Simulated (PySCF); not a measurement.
# C$_{4}$H$_{9}$B: excited-state calculation

- system: C$_{4}$H$_{9}$B
- method: TDDFT PBE0/def2-SVPD, vertical, gas phase, core orbitals frozen in the response (PySCF 2.14.0)

The geometry comes from this level: GFN2-xTB.

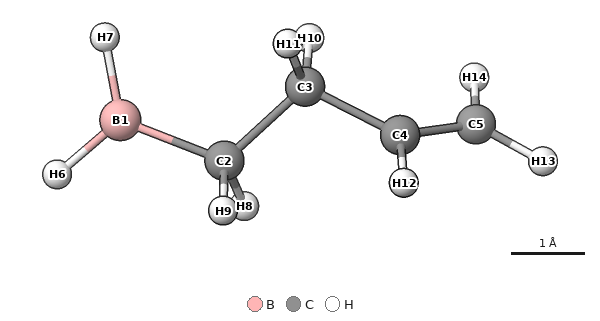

*The structure as given in the input (ball-and-stick view, seen at a tilt; atoms are numbered from 1 in the order of the input).*

Bond lengths as drawn: B–C 1.57 Å, B–H 1.17 Å, C–C 1.32 to 1.54 Å and C–H 1.08 to 1.10 Å.

**The input**
```
{"job": {"kind": "uv", "xc": "PBE0", "basis": "def2-SVPD", "nstates": 6, "ntriplets": 2}, "charge": 0, "multiplicity": 1}
B     -2.303171     0.681514     0.603307
C     -1.112374     0.062612    -0.205507
C      0.217270    -0.117819     0.542648
C      1.261595    -0.717247    -0.343764
C      2.395305    -0.128567    -0.674867
H     -3.331194     0.833898     0.066145
H     -2.185783     0.987886     1.725358
H     -0.929563     0.678637    -1.093474
H     -1.422721    -0.907026    -0.611751
H      0.560947     0.846811     0.919696
H      0.054085    -0.777202     1.399547
H      1.024443    -1.698512    -0.737546
H      3.115570    -0.594102    -1.326522
H      2.654913     0.848646    -0.300371
```

The first line tells a small driver script what to run in PySCF; the rest is the geometry in Å.

Run as:
```bash
OMP_NUM_THREADS=1 python <driver script> task.json out
```

**Log**
```
coarse grid: 11016 points
cycle   1  E = -182.2111059861  dE =  2.548e-01  |g| = 3.542e-01  |ddm| = 5.034e+00
cycle   2  E = -182.2124618386  dE = -1.356e-03  |g| = 3.590e-01  |ddm| = 1.266e+00
cycle   3  E = -182.2479517198  dE = -3.549e-02  |g| = 2.728e-02  |ddm| = 5.374e-01
cycle   4  E = -182.2480833799  dE = -1.317e-04  |g| = 1.725e-02  |ddm| = 8.269e-02
cycle   5  E = -182.2481548319  dE = -7.145e-05  |g| = 5.960e-03  |ddm| = 3.405e-02
cycle   6  E = -182.2481639561  dE = -9.124e-06  |g| = 1.294e-03  |ddm| = 9.393e-03
final grid: 104392 points
cycle   7  E = -182.2774365588  dE = -3.227e-05  |g| = 6.851e-03  |ddm| = 1.020e-01
cycle   8  E = -182.2774345810  dE =  1.978e-06  |g| = 7.494e-03  |ddm| = 2.120e-02
cycle   9  E = -182.2774495867  dE = -1.501e-05  |g| = 4.538e-04  |ddm| = 9.776e-03
cycle  10  E = -182.2774496389  dE = -5.220e-08  |g| = 1.394e-04  |ddm| = 1.031e-03
cycle  11  E = -182.2774496428  dE = -3.887e-09  |g| = 6.932e-05  |ddm| = 3.249e-04
cycle  12  E = -182.2774496440  dE = -1.218e-09  |g| = 1.824e-05  |ddm| = 1.191e-04
cycle  13  E = -182.2774496441  dE = -8.509e-11  |g| = 3.235e-06  |ddm| = 3.349e-05
```

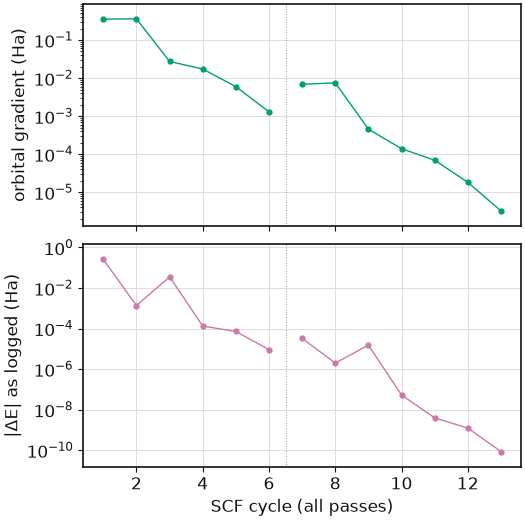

*Convergence of the self-consistent field: orbital gradient and size of the energy change against the SCF cycle. The dotted line marks the change from a coarse to the final integration grid.*

The first 6 cycles use a coarse grid, the final grid takes over at cycle 7, and the field converges after 13 cycles in all.

```
converged SCF energy = -182.2774496441

Static polarisability (au): isotropic 64.177, principal 52.646 56.996 82.889

Singlet excitations
state   eV       nm        f      main configurations
  1   5.0471    245.7   0.00285   H->L 0.93
  2   5.8419    212.2   0.00041   H-1->L 0.67, H-2->L 0.27
  3   5.9893    207.0   0.00068   H-2->L 0.68, H-1->L 0.22
  4   7.1289    173.9   0.02221   H->L+2 0.81, H->L+3 0.15
  5   7.2034    172.1   0.01566   H-3->L 0.94
  6   7.4655    166.1   0.44517   H->L+1 0.88

Triplet excitations (Tamm-Dancoff, eV): 4.4643 4.8195
```

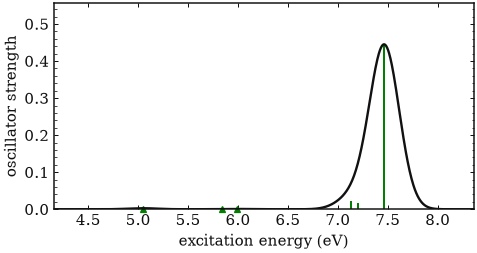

*Computed excitations as sticks (degenerate states added up, dark ones marked on the axis), with a Gaussian envelope of 0.35 eV full width at half maximum, scaled to the tallest.*

Of the 6 states the lowest lies at 5.05 eV (f = 0.003); the strongest line is at 7.47 eV, or 166 nm (f = 0.445).

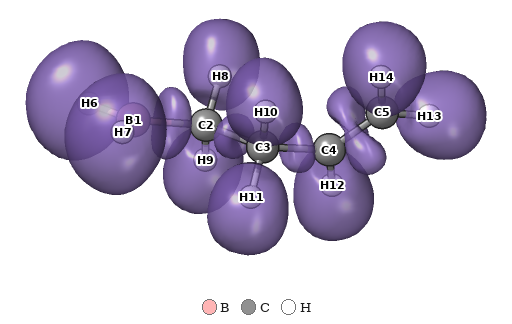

*Isosurface of the ELF at 0.8 (purple), seen from the side. Only the valence region is drawn (cores and ρ < 0.01 e/Å³ removed).*

Along the contacts the grid gives the following. C–C (1.32 Å): the ELF peaks at about 0.90 between the atoms; a multiple bond by its length, whose ELF region spreads away from the axis. C–B (1.57 Å): the ELF peaks at about 1 between the atoms, which marks a covalent bond.

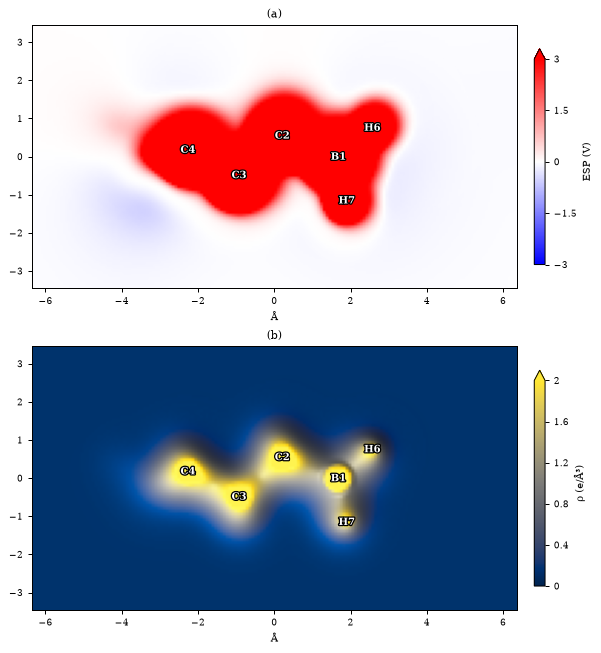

*(a) molecular electrostatic potential; (b) total electron density on the plane of atoms C2, C3 and C4.*

Atoms in the plane: B, C and H. C–B (1.57 Å): ρ at the midpoint is about 1.4 e/Å³. C–C (1.50 Å): ρ at the midpoint is about 1.7 e/Å³. B–H (1.17 Å): ρ at the midpoint is about 1.3 e/Å³.

**Results in brief**

| quantity | value |
| --- | --- |
| outcome | converged |
| total energy | −182.277450 hartree |
| HOMO | −7.42 eV |
| LUMO | −1.38 eV |
| dipole moment | 0.31 D |
| mean polarisability | 64.18 a.u. |
| lowest singlet excitation | 5.05 eV |
| hardware | 1 CPU thread, shared host |
| wall time | 21 s |
| peak memory | 0.73 GiB |

Hardware used: one thread of Arm Neoverse V1. The machine was shared with other jobs.
